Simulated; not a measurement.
FH₃O₂Si

The calculation's input:

```
crystal:
  periodic: [false, false, false]
  atoms:
    - { symbol: Si, position_ang: [0.0, 0.0, 0.0] }
    - { symbol: H, position_ang: [0.0, 0.0, 1.46] }
    - { symbol: O, position_ang: [1.5842, 0.0, -0.5594] }
    - { symbol: H, position_ang: [1.9006, -0.9521, -0.6761] }
    - { symbol: F, position_ang: [-0.7489, 1.2974, -0.5295] }
    - { symbol: O, position_ang: [-0.7913, -1.3709, -0.5594] }
    - { symbol: H, position_ang: [-1.2459, -1.8365, 0.2129] }
basis:
  gaussian: { orbitals: def2-SVP }
hamiltonian:
  xc: hf
relax:
  f_tol: 0.02
  max_steps: 40
output:
  orbitals: {}
```

Run with:

```sh
dft run input.yaml --threads 1 --pin off --max-ram 2048MiB --backend cpu --events-out ev --progress --plain --runs-dir out
```

The fields are those of the run's last geometry, not of the input's.

Theory: RHF/def2-SVP.

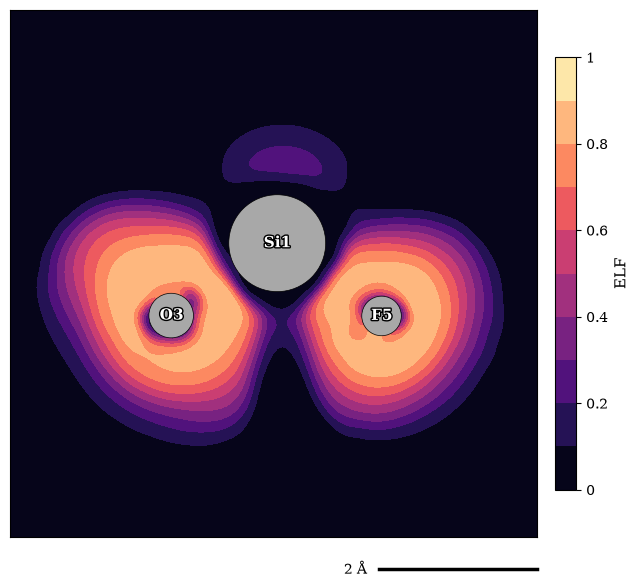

Figure 1. Electron localisation function on the plane of atoms O3, Si1 and F5. Grey discs cover the atomic cores.

Q: What do the fields say about this system?

A: Atoms in the plane: Si, O and F.
Si–F (1.61 Å): the ELF peaks at about 0.85 in the valence shell of F, 0.6 Å from its nucleus, and is about 0.50 at the midpoint.
Si–O (1.62 Å): the ELF peaks at about 0.90 between the atoms, as expected for a short, strongly polar bond.
The ELF also peaks beside F5 and O3, away from the bonds: lone-pair regions.

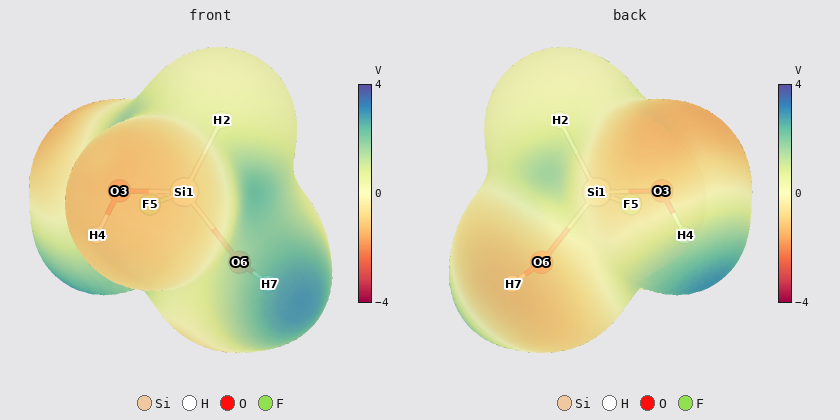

Figure 2. The molecular electrostatic potential painted on the density surface at 0.002 e/bohr³, seen from the front and from behind; red is negative and blue positive.

Q: Describe the electrostatic potential map.

A: The most negative region (about −1.4 V) lies over O3, the most positive (about +3.0 V) over H4 and H7. O3 is a likely acceptor of a hydrogen bond.

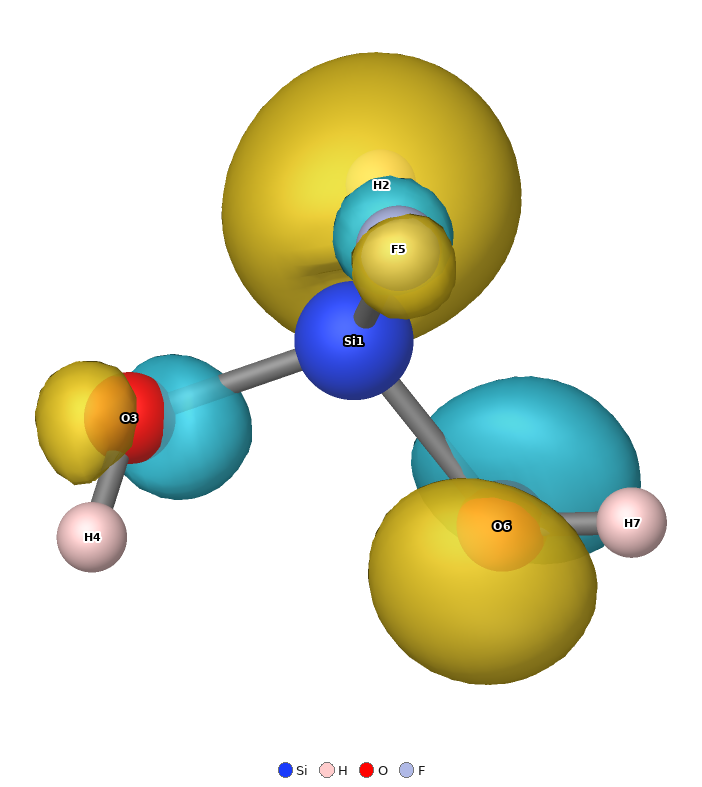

Figure 3. The HOMO at ±0.15 Å⁻³ᐟ² (yellow and cyan are the two phases), seen across its widest extent.

Q: What is the character of this orbital?

A: It lies mainly on O6 (about 35 %), H2 (about 30 %), Si1 (about 25 %) and O3 (about 5 %). Its energy is −13.72 eV.

Run time: the run behind this (7 atoms in its input) took 16 s of wall time on one thread of Arm Neoverse V1, with a peak memory of 0.14 GiB. The host was shared, so the time is rough. The program was a development build.
